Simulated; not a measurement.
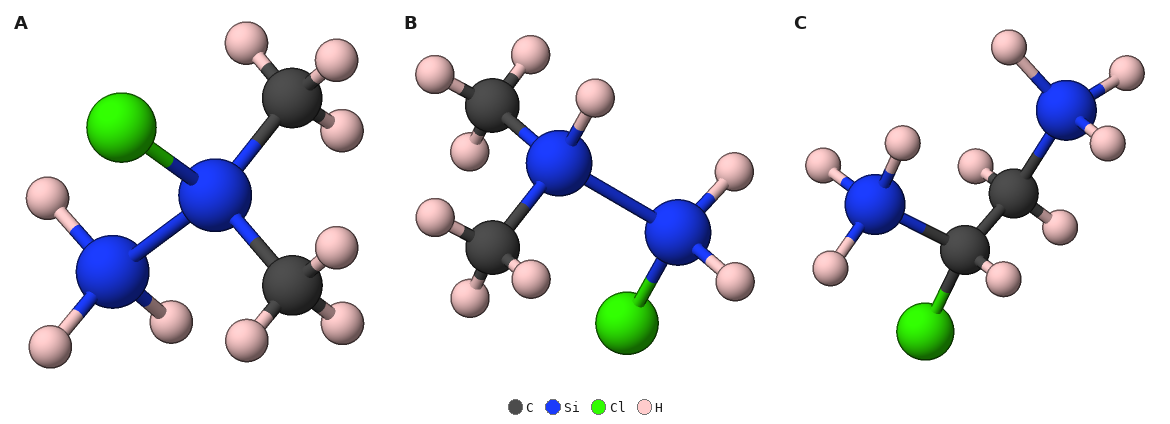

(Drawn from a calculation with the program.)

### Which panel belongs to which SMILES?
(1) C[SiH](C)[SiH2]Cl
(2) [SiH3]C[C@@H]([SiH3])Cl
(3) C[Si](C)([SiH3])Cl

A is (3), B is (1), C is (2).

Timing: 3 timed runs behind this (inputs of 14 atoms) took 13 to 20 s of wall time each, on 2 threads of AMD EPYC 7R13, plus one NVIDIA H100 GPU for 2 of the runs. The hosts and some GPUs were shared, and the program was a development build.
